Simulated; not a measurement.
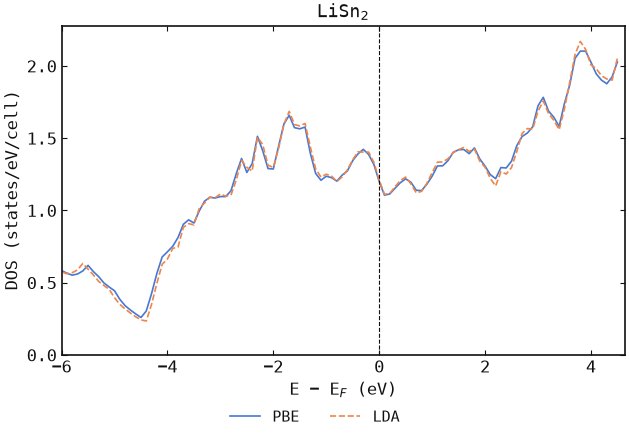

Total densities of states of LiSn₂, space group Cmmm (No. 65), 3 atoms in the cell, by two methods on the same cell. Each is counted from its own Fermi level.

**How do the methods compare?**

PBE gives a metal with about 1.2 states per eV and cell at the Fermi level and LDA gives a metal with about 1.2 states per eV and cell at the Fermi level.

Settings. PBE: DFT PBE, scalar-relativistic, plane waves, PAW, no spin polarisation, 12×12×14 k mesh, 420 eV cutoff, Gaussian smearing of 0.1 eV. LDA: DFT LDA, scalar-relativistic, plane waves, PAW, no spin polarisation, 12×12×14 k mesh, 420 eV cutoff.

The structure is an invented one, so it need not be a known or stable phase.

Wall times with 3 atoms in the input: PBE single point, 71 s; LDA single point, 71 s. They ran on one thread of Arm Neoverse V2. This isn't a like-for-like benchmark. The hosts were shared, and the program was a development build.
